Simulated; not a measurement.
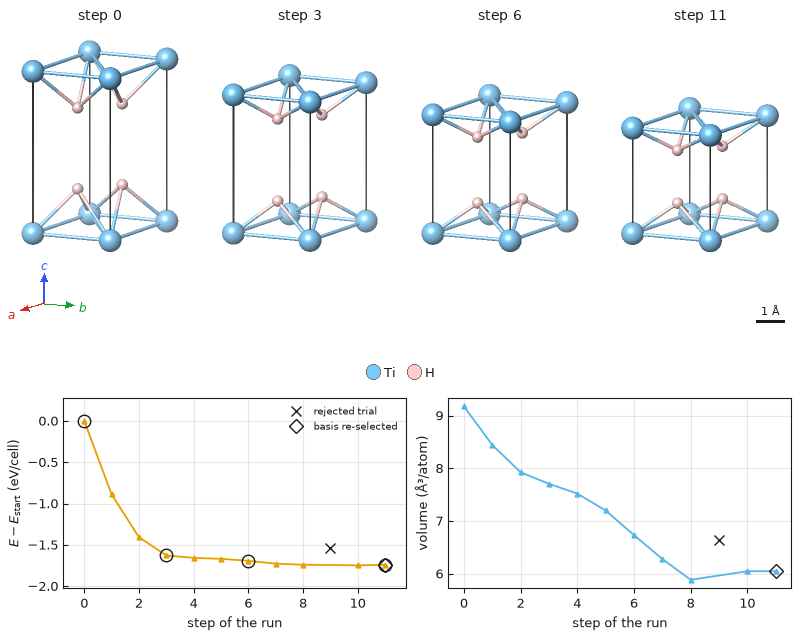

Frames of a relaxation of a crystal of TiH4 (a generated structure, set up in P6/mmm) (coarse preliminary run), marked on the history of the run. The picture is a ball-and-stick view of the cell of the calculation, seen from a free direction.

The calculation used an electronic-structure code, DFT PBE, scalar-relativistic, plane waves, PAW. Set-up: plane-wave cutoff 420 eV; k-point mesh 6 × 6 × 4; occupations gaussian; smearing width 0.1 eV; no spin polarisation; cell and atoms relaxed; force threshold 0.04 eV/Å; at most 70 steps.

### What happens along the run?

The atoms keep their places relative to the cell (all moves are under 0.005 Å). The volume changes by −34.1 %, with a = b 2.905 → 2.924 Å (+0.7 %), c 6.275 → 4.083 Å (−34.9 %). Among the contacts that change: H–Ti 2.297 → 1.972 Å, Ti–Ti 2.905 → 2.924 Å. Bond angles that change, for instance: Ti–H–Ti 78.5° → 95.7°. The space group stays P6/mmm (No. 191). After 9 accepted moves (11 points after the start) the energy has fallen by 1.742 eV per cell of the calculation. The largest force component goes from 1.2 to 0.011 eV/Å. Pressure: −16.15 GPa at the start and 0.02 GPa at the end. The line search rejected the trial step at point 9 of the run, counted from 0. At 1 point the geometry stayed and the basis and grid were re-selected for the new cell (energy shift of 6.3 meV per cell of the calculation at most each time). The run took 14 s on 1 thread of Arm Neoverse V1 (shared host), peak memory 0.29 GiB. Energy changes below include the shifts from bases selected anew. From step 0 to 3: H atoms move most (0.25 Å), volume −16.0 %, energy −1.629 eV per cell of the calculation. From step 3 to 6: H atoms move most (0.08 Å), volume −12.6 %, energy −65.3 meV per cell of the calculation. From step 6 to 11: H atoms move most (0.11 Å), volume −10.2 %, energy −48.4 meV per cell of the calculation.
